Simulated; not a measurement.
## Molecular dynamics of SiH3BrOF2 (part 1 of 3)

SiH3BrOF2, computed with RKS BLYP/def2-SVP.

It belongs to a series of runs on one base structure; here: dynamics from the highest image of the converged band. Figures and captions count atoms from 1; the log counts them from 0 in places.

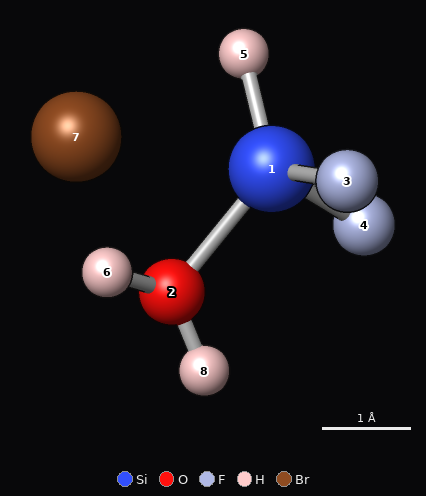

**Figure 1.** The structure as given in the input (ball-and-stick view, seen at a tilt; atoms are numbered from 1 in the order of the input).

**Summary**

| quantity | value |
| --- | --- |
| outcome | finished |
| mean temperature over the second half | 69 K |
| trajectory | 200 steps, 100 fs |
| ensemble | nve |
| temperature in the input | 100.0 K |
| time step | 0.5 fs |
| potential energy (last step) | −85440.1194 eV |
| mean-field energy (last step) | −85440.1194 eV |
| largest force (length of the vector) (last step) | 0.774 eV/Å |
| hardware | 2 threads of Arm Neoverse V2, 24 GiB of memory available, shared host |
| wall time | 5.3 min (CPU time 10 min) |
| peak memory | 0.14 GiB |

**Notes**

So short a trajectory is not equilibrated.

**Input**
```yaml
crystal:
  periodic: [false, false, false]
  atoms:
    - { symbol: Si, position_ang: [-0.330381, 0.680372, -0.061438] }
    - { symbol: O, position_ang: [0.318406, -0.838338, 0.722471] }
    - { symbol: F, position_ang: [-1.403707, 0.366211, -1.238126] }
    - { symbol: F, position_ang: [-1.345478, 0.927835, 1.211443] }
    - { symbol: H, position_ang: [0.487578, 1.903939, -0.081765] }
    - { symbol: H, position_ang: [0.95537, -1.209327, -0.087266] }
    - { symbol: Br, position_ang: [1.620368, -0.399119, -1.670784] }
    - { symbol: H, position_ang: [-0.302157, -1.431572, 1.205265] }
basis:
  gaussian: { orbitals: def2-SVP }
hamiltonian:
  xc: blyp
md:
  timestep: 0.5
  n_steps: 200
  ensemble: nve
  temperature: 100.0
  initial_velocities: maxwell_boltzmann
  seed: 6573
```

Launched with:
```bash
dft run input.yaml --threads 2 --pin off --max-ram 3072MiB --backend cpu --events-out ev --progress --plain --runs-dir out
```

**What the program printed**
```
Engine: dft, aarch64-unknown-linux-gnu
Functional definition: BLYP
  parameter beta = 0.0042
  parameter a = 0.04918
  parameter b = 0.132
  parameter c = 0.2533
  parameter d = 0.349
  exchange = b88_x(beta = beta)
  correlation = lyp_c(a = a, b = b, c = c, d = d)
1154 factors; their error is unknown
mean field evaluation 1: about -85433.6727 eV, gradient 6.4e1 eV
mean field evaluation 2: about -85416.4251 eV, gradient 1.2e2 eV
mean field evaluation 4: about -85440.1287 eV, gradient 5.6e0 eV
mean field evaluation 8: about -85440.1030 eV, gradient 1.3e-1 eV
mean field evaluation 16: about -85440.1030 eV, gradient 5.7e-5 eV
mean field -85440.10301518 eV, -3139.8658724260 hartree, gradient 5.7e-5 eV, S^2 0.000000; 0 other end points of the search recorded, 0 dependent functions left out
the calculation of the forces begins
reference -85440.10332436 eV, -3139.8658837880 hartree; 39, 39 occupied and 68, 68 virtual orbitals, 1154 factors
md step     0: t =     0.00 fs  T =   100.0 K  F+E_penalty+E_count = -85440.10301518 eV  E_kin = 0.077556 eV  conserved = -85440.02545918 eV  (26 SCF iters)
these checks for a lower state are left out or cut short: starts, cluster_reference, orbital_swaps, neighbouring_geometries, increment
1154 factors; their error is unknown
mean field -85440.10240472 eV, -3139.8658499921 hartree, gradient 1.3e-5 eV, S^2 0.000000; 0 other end points of the search recorded, 0 dependent functions left out
the calculation of the forces begins
reference -85440.10271411 eV, -3139.8658613619 hartree; 39, 39 occupied and 68, 68 virtual orbitals, 1154 factors
md step     1: t =     0.50 fs  T =    99.2 K  F+E_penalty+E_count = -85440.10240472 eV  E_kin = 0.076951 eV  conserved = -85440.02545388 eV  (31 SCF iters)
[... from here on the SCF iterations and repeated set-up lines of each step are left out, up to the last step ...]
md step     2: t =     1.00 fs  T =    96.8 K  F+E_penalty+E_count = -85440.10049440 eV  E_kin = 0.075056 eV  conserved = -85440.02543840 eV  (31 SCF iters)
md step     3: t =     1.50 fs  T =    93.0 K  F+E_penalty+E_count = -85440.09753161 eV  E_kin = 0.072116 eV  conserved = -85440.02541605 eV  (30 SCF iters)
md step     4: t =     2.00 fs  T =    88.3 K  F+E_penalty+E_count = -85440.09387225 eV  E_kin = 0.068481 eV  conserved = -85440.02539105 eV  (31 SCF iters)
md step     5: t =     2.50 fs  T =    83.2 K  F+E_penalty+E_count = -85440.08991473 eV  E_kin = 0.064547 eV  conserved = -85440.02536752 eV  (31 SCF iters)
md step     6: t =     3.00 fs  T =    78.2 K  F+E_penalty+E_count = -85440.08603386 eV  E_kin = 0.060685 eV  conserved = -85440.02534881 eV  (30 SCF iters)
md step     7: t =     3.50 fs  T =    73.7 K  F+E_penalty+E_count = -85440.08252727 eV  E_kin = 0.057190 eV  conserved = -85440.02533694 eV  (30 SCF iters)
md step     8: t =     4.00 fs  T =    70.0 K  F+E_penalty+E_count = -85440.07958308 eV  E_kin = 0.054251 eV  conserved = -85440.02533249 eV  (31 SCF iters)
md step     9: t =     4.50 fs  T =    67.0 K  F+E_penalty+E_count = -85440.07727058 eV  E_kin = 0.051936 eV  conserved = -85440.02533483 eV  (31 SCF iters)
md step    10: t =     5.00 fs  T =    64.7 K  F+E_penalty+E_count = -85440.07555021 eV  E_kin = 0.050208 eV  conserved = -85440.02534265 eV  (31 SCF iters)
md step    11: t =     5.50 fs  T =    63.1 K  F+E_penalty+E_count = -85440.07429479 eV  E_kin = 0.048940 eV  conserved = -85440.02535439 eV  (31 SCF iters)
md step    12: t =     6.00 fs  T =    61.8 K  F+E_penalty+E_count = -85440.07331483 eV  E_kin = 0.047946 eV  conserved = -85440.02536888 eV  (31 SCF iters)
md step    13: t =     6.50 fs  T =    60.6 K  F+E_penalty+E_count = -85440.07238184 eV  E_kin = 0.046997 eV  conserved = -85440.02538515 eV  (31 SCF iters)
md step    14: t =     7.00 fs  T =    59.1 K  F+E_penalty+E_count = -85440.07124919 eV  E_kin = 0.045849 eV  conserved = -85440.02540053 eV  (31 SCF iters)
md step    15: t =     7.50 fs  T =    57.1 K  F+E_penalty+E_count = -85440.06968144 eV  E_kin = 0.044268 eV  conserved = -85440.02541336 eV  (31 SCF iters)
md step    16: t =     8.00 fs  T =    54.2 K  F+E_penalty+E_count = -85440.06748784 eV  E_kin = 0.042067 eV  conserved = -85440.02542088 eV  (31 SCF iters)
md step    17: t =     8.50 fs  T =    50.5 K  F+E_penalty+E_count = -85440.06456798 eV  E_kin = 0.039148 eV  conserved = -85440.02541977 eV  (27 SCF iters)
md step    18: t =     9.00 fs  T =    45.8 K  F+E_penalty+E_count = -85440.06095977 eV  E_kin = 0.035552 eV  conserved = -85440.02540797 eV  (31 SCF iters)
md step    19: t =     9.50 fs  T =    40.6 K  F+E_penalty+E_count = -85440.05687159 eV  E_kin = 0.031486 eV  conserved = -85440.02538521 eV  (31 SCF iters)
md step    20: t =    10.00 fs  T =    35.2 K  F+E_penalty+E_count = -85440.05268170 eV  E_kin = 0.027327 eV  conserved = -85440.02535440 eV  (31 SCF iters)
md step    21: t =    10.50 fs  T =    30.4 K  F+E_penalty+E_count = -85440.04889003 eV  E_kin = 0.023569 eV  conserved = -85440.02532145 eV  (31 SCF iters)
md step    22: t =    11.00 fs  T =    26.7 K  F+E_penalty+E_count = -85440.04602377 eV  E_kin = 0.020730 eV  conserved = -85440.02529420 eV  (31 SCF iters)
md step    23: t =    11.50 fs  T =    24.8 K  F+E_penalty+E_count = -85440.04451476 eV  E_kin = 0.019235 eV  conserved = -85440.02528006 eV  (23 SCF iters)
md step    24: t =    12.00 fs  T =    24.9 K  F+E_penalty+E_count = -85440.04458393 eV  E_kin = 0.019300 eV  conserved = -85440.02528430 eV  (24 SCF iters)
md step    25: t =    12.50 fs  T =    26.9 K  F+E_penalty+E_count = -85440.04616723 eV  E_kin = 0.020861 eV  conserved = -85440.02530625 eV  (24 SCF iters)
md step    26: t =    13.00 fs  T =    30.4 K  F+E_penalty+E_count = -85440.04891863 eV  E_kin = 0.023577 eV  conserved = -85440.02534121 eV  (23 SCF iters)
md step    27: t =    13.50 fs  T =    34.7 K  F+E_penalty+E_count = -85440.05228694 eV  E_kin = 0.026906 eV  conserved = -85440.02538062 eV  (30 SCF iters)
md step    28: t =    14.00 fs  T =    39.0 K  F+E_penalty+E_count = -85440.05564974 eV  E_kin = 0.030235 eV  conserved = -85440.02541511 eV  (31 SCF iters)
md step    29: t =    14.50 fs  T =    42.6 K  F+E_penalty+E_count = -85440.05845969 eV  E_kin = 0.033023 eV  conserved = -85440.02543680 eV  (30 SCF iters)
md step    30: t =    15.00 fs  T =    45.0 K  F+E_penalty+E_count = -85440.06036286 eV  E_kin = 0.034920 eV  conserved = -85440.02544288 eV  (31 SCF iters)
md step    31: t =    15.50 fs  T =    46.2 K  F+E_penalty+E_count = -85440.06125285 eV  E_kin = 0.035819 eV  conserved = -85440.02543382 eV  (30 SCF iters)
md step    32: t =    16.00 fs  T =    46.2 K  F+E_penalty+E_count = -85440.06126190 eV  E_kin = 0.035848 eV  conserved = -85440.02541352 eV  (31 SCF iters)
md step    33: t =    16.50 fs  T =    45.5 K  F+E_penalty+E_count = -85440.06069979 eV  E_kin = 0.035312 eV  conserved = -85440.02538788 eV  (31 SCF iters)
md step    34: t =    17.00 fs  T =    44.6 K  F+E_penalty+E_count = -85440.05996704 eV  E_kin = 0.034605 eV  conserved = -85440.02536205 eV  (31 SCF iters)
md step    35: t =    17.50 fs  T =    44.0 K  F+E_penalty+E_count = -85440.05947164 eV  E_kin = 0.034131 eV  conserved = -85440.02534017 eV  (31 SCF iters)
md step    36: t =    18.00 fs  T =    44.1 K  F+E_penalty+E_count = -85440.05956246 eV  E_kin = 0.034238 eV  conserved = -85440.02532481 eV  (28 SCF iters)
md step    37: t =    18.50 fs  T =    45.3 K  F+E_penalty+E_count = -85440.06048501 eV  E_kin = 0.035168 eV  conserved = -85440.02531726 eV  (23 SCF iters)
md step    38: t =    19.00 fs  T =    47.8 K  F+E_penalty+E_count = -85440.06235596 eV  E_kin = 0.037037 eV  conserved = -85440.02531905 eV  (30 SCF iters)
md step    39: t =    19.50 fs  T =    51.3 K  F+E_penalty+E_count = -85440.06514648 eV  E_kin = 0.039816 eV  conserved = -85440.02533027 eV  (31 SCF iters)
md step    40: t =    20.00 fs  T =    55.9 K  F+E_penalty+E_count = -85440.06867817 eV  E_kin = 0.043328 eV  conserved = -85440.02535044 eV  (31 SCF iters)
md step    41: t =    20.50 fs  T =    60.9 K  F+E_penalty+E_count = -85440.07263093 eV  E_kin = 0.047253 eV  conserved = -85440.02537790 eV  (31 SCF iters)
md step    42: t =    21.00 fs  T =    66.0 K  F+E_penalty+E_count = -85440.07657084 eV  E_kin = 0.051161 eV  conserved = -85440.02540934 eV  (30 SCF iters)
md step    43: t =    21.50 fs  T =    70.4 K  F+E_penalty+E_count = -85440.08000434 eV  E_kin = 0.054565 eV  conserved = -85440.02543970 eV  (31 SCF iters)
md step    44: t =    22.00 fs  T =    73.5 K  F+E_penalty+E_count = -85440.08245866 eV  E_kin = 0.056996 eV  conserved = -85440.02546279 eV  (31 SCF iters)
md step    45: t =    22.50 fs  T =    74.9 K  F+E_penalty+E_count = -85440.08357900 eV  E_kin = 0.058107 eV  conserved = -85440.02547241 eV  (31 SCF iters)
md step    46: t =    23.00 fs  T =    74.5 K  F+E_penalty+E_count = -85440.08322300 eV  E_kin = 0.057758 eV  conserved = -85440.02546451 eV  (30 SCF iters)
md step    47: t =    23.50 fs  T =    72.3 K  F+E_penalty+E_count = -85440.08152294 eV  E_kin = 0.056084 eV  conserved = -85440.02543888 eV  (31 SCF iters)
md step    48: t =    24.00 fs  T =    69.0 K  F+E_penalty+E_count = -85440.07888784 eV  E_kin = 0.053488 eV  conserved = -85440.02540009 eV  (31 SCF iters)
md step    49: t =    24.50 fs  T =    65.2 K  F+E_penalty+E_count = -85440.07592897 eV  E_kin = 0.050572 eV  conserved = -85440.02535725 eV  (31 SCF iters)
md step    50: t =    25.00 fs  T =    61.9 K  F+E_penalty+E_count = -85440.07331597 eV  E_kin = 0.047994 eV  conserved = -85440.02532191 eV  (30 SCF iters)
md step    51: t =    25.50 fs  T =    59.7 K  F+E_penalty+E_count = -85440.07159945 eV  E_kin = 0.046295 eV  conserved = -85440.02530407 eV  (31 SCF iters)
md step    52: t =    26.00 fs  T =    59.0 K  F+E_penalty+E_count = -85440.07105724 eV  E_kin = 0.045749 eV  conserved = -85440.02530867 eV  (31 SCF iters)
md step    53: t =    26.50 fs  T =    59.7 K  F+E_penalty+E_count = -85440.07161840 eV  E_kin = 0.046285 eV  conserved = -85440.02533380 eV  (30 SCF iters)
md step    54: t =    27.00 fs  T =    61.3 K  F+E_penalty+E_count = -85440.07289217 eV  E_kin = 0.047521 eV  conserved = -85440.02537147 eV  (31 SCF iters)
md step    55: t =    27.50 fs  T =    63.0 K  F+E_penalty+E_count = -85440.07428941 eV  E_kin = 0.048879 eV  conserved = -85440.02541071 eV  (30 SCF iters)
md step    56: t =    28.00 fs  T =    64.1 K  F+E_penalty+E_count = -85440.07519117 eV  E_kin = 0.049750 eV  conserved = -85440.02544143 eV  (31 SCF iters)
md step    57: t =    28.50 fs  T =    64.0 K  F+E_penalty+E_count = -85440.07510734 eV  E_kin = 0.049650 eV  conserved = -85440.02545697 eV  (31 SCF iters)
md step    58: t =    29.00 fs  T =    62.3 K  F+E_penalty+E_count = -85440.07378253 eV  E_kin = 0.048327 eV  conserved = -85440.02545546 eV  (30 SCF iters)
md step    59: t =    29.50 fs  T =    59.0 K  F+E_penalty+E_count = -85440.07122948 eV  E_kin = 0.045791 eV  conserved = -85440.02543890 eV  (31 SCF iters)
md step    60: t =    30.00 fs  T =    54.5 K  F+E_penalty+E_count = -85440.06769781 eV  E_kin = 0.042285 eV  conserved = -85440.02541237 eV  (29 SCF iters)
md step    61: t =    30.50 fs  T =    49.3 K  F+E_penalty+E_count = -85440.06359801 eV  E_kin = 0.038216 eV  conserved = -85440.02538170 eV  (30 SCF iters)
md step    62: t =    31.00 fs  T =    43.9 K  F+E_penalty+E_count = -85440.05940917 eV  E_kin = 0.034057 eV  conserved = -85440.02535256 eV  (31 SCF iters)
md step    63: t =    31.50 fs  T =    39.0 K  F+E_penalty+E_count = -85440.05559127 eV  E_kin = 0.030262 eV  conserved = -85440.02532902 eV  (30 SCF iters)
md step    64: t =    32.00 fs  T =    35.1 K  F+E_penalty+E_count = -85440.05251852 eV  E_kin = 0.027205 eV  conserved = -85440.02531362 eV  (23 SCF iters)
md step    65: t =    32.50 fs  T =    32.4 K  F+E_penalty+E_count = -85440.05043758 eV  E_kin = 0.025130 eV  conserved = -85440.02530730 eV  (23 SCF iters)
md step    66: t =    33.00 fs  T =    31.1 K  F+E_penalty+E_count = -85440.04945026 eV  E_kin = 0.024140 eV  conserved = -85440.02531002 eV  (23 SCF iters)
md step    67: t =    33.50 fs  T =    31.2 K  F+E_penalty+E_count = -85440.04951376 eV  E_kin = 0.024193 eV  conserved = -85440.02532101 eV  (23 SCF iters)
md step    68: t =    34.00 fs  T =    32.4 K  F+E_penalty+E_count = -85440.05045300 eV  E_kin = 0.025114 eV  conserved = -85440.02533941 eV  (30 SCF iters)
md step    69: t =    34.50 fs  T =    34.3 K  F+E_penalty+E_count = -85440.05197952 eV  E_kin = 0.026617 eV  conserved = -85440.02536277 eV  (31 SCF iters)
md step    70: t =    35.00 fs  T =    36.5 K  F+E_penalty+E_count = -85440.05372350 eV  E_kin = 0.028334 eV  conserved = -85440.02538908 eV  (31 SCF iters)
md step    71: t =    35.50 fs  T =    38.5 K  F+E_penalty+E_count = -85440.05527496 eV  E_kin = 0.029861 eV  conserved = -85440.02541396 eV  (31 SCF iters)
md step    72: t =    36.00 fs  T =    39.7 K  F+E_penalty+E_count = -85440.05624725 eV  E_kin = 0.030814 eV  conserved = -85440.02543305 eV  (31 SCF iters)
md step    73: t =    36.50 fs  T =    39.9 K  F+E_penalty+E_count = -85440.05635090 eV  E_kin = 0.030910 eV  conserved = -85440.02544119 eV  (31 SCF iters)
md step    74: t =    37.00 fs  T =    38.7 K  F+E_penalty+E_count = -85440.05547030 eV  E_kin = 0.030035 eV  conserved = -85440.02543499 eV  (31 SCF iters)
md step    75: t =    37.50 fs  T =    36.5 K  F+E_penalty+E_count = -85440.05371594 eV  E_kin = 0.028302 eV  conserved = -85440.02541382 eV  (31 SCF iters)
md step    76: t =    38.00 fs  T =    33.6 K  F+E_penalty+E_count = -85440.05143032 eV  E_kin = 0.026049 eV  conserved = -85440.02538150 eV  (29 SCF iters)
md step    77: t =    38.50 fs  T =    30.7 K  F+E_penalty+E_count = -85440.04912985 eV  E_kin = 0.023785 eV  conserved = -85440.02534504 eV  (30 SCF iters)
md step    78: t =    39.00 fs  T =    28.5 K  F+E_penalty+E_count = -85440.04739140 eV  E_kin = 0.022078 eV  conserved = -85440.02531370 eV  (24 SCF iters)
md step    79: t =    39.50 fs  T =    27.6 K  F+E_penalty+E_count = -85440.04670879 eV  E_kin = 0.021413 eV  conserved = -85440.02529580 eV  (24 SCF iters)
md step    80: t =    40.00 fs  T =    28.5 K  F+E_penalty+E_count = -85440.04736419 eV  E_kin = 0.022068 eV  conserved = -85440.02529599 eV  (24 SCF iters)
md step    81: t =    40.50 fs  T =    31.0 K  F+E_penalty+E_count = -85440.04935528 eV  E_kin = 0.024041 eV  conserved = -85440.02531386 eV  (23 SCF iters)
md step    82: t =    41.00 fs  T =    34.9 K  F+E_penalty+E_count = -85440.05240123 eV  E_kin = 0.027057 eV  conserved = -85440.02534424 eV  (23 SCF iters)
md step    83: t =    41.50 fs  T =    39.5 K  F+E_penalty+E_count = -85440.05602190 eV  E_kin = 0.030643 eV  conserved = -85440.02537913 eV  (31 SCF iters)
md step    84: t =    42.00 fs  T =    44.2 K  F+E_penalty+E_count = -85440.05966162 eV  E_kin = 0.034251 eV  conserved = -85440.02541035 eV  (31 SCF iters)
md step    85: t =    42.50 fs  T =    48.2 K  F+E_penalty+E_count = -85440.06281783 eV  E_kin = 0.037386 eV  conserved = -85440.02543168 eV  (31 SCF iters)
md step    86: t =    43.00 fs  T =    51.2 K  F+E_penalty+E_count = -85440.06514023 eV  E_kin = 0.039700 eV  conserved = -85440.02544007 eV  (31 SCF iters)
```
